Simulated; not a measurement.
# States layer by layer in six layers of 2H-ZrCl₂

The density of states of six layers of 2H-ZrCl₂, projected onto the atoms of each layer (PBE-D3(BJ), 18 × 18 k-points in the plane). Symbols along the top name the layers, the dashed line is the valence edge. The brightest or darkest 1 % of values share one colour.

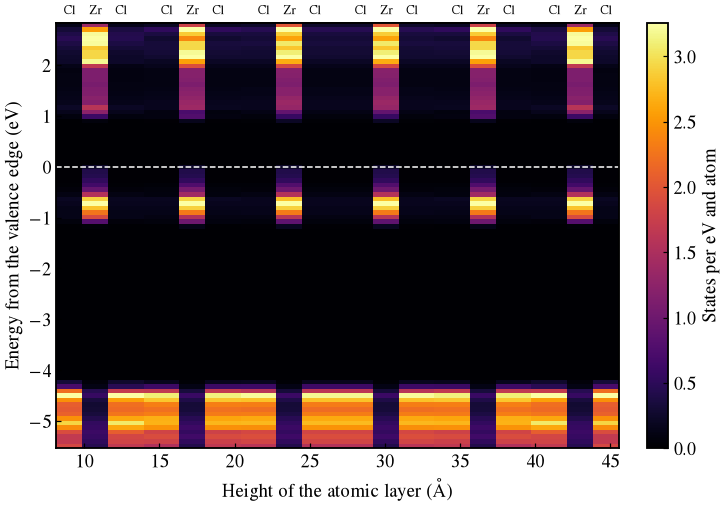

On this mesh of k-points the gap is 0.80 eV, and no layer has states in it. In the top 1 eV of the valence band six of the Zr layers have the most states per atom (1.52 per eV), in the lowest 1 eV of the conduction band six of the Zr layers (0.96). Only some of the empty bands were computed, so the map stops below the last of them and may lack states near its top. The sheet is a model: the run doesn't tell whether it can be made.

Run time: 3.9 min on 4 threads of Arm Neoverse N1, shared host (SCF, bands and DOS, PBE-D3(BJ), ZrCl2, 18 atoms, k-mesh 18×18×1, cutoff 420 eV).
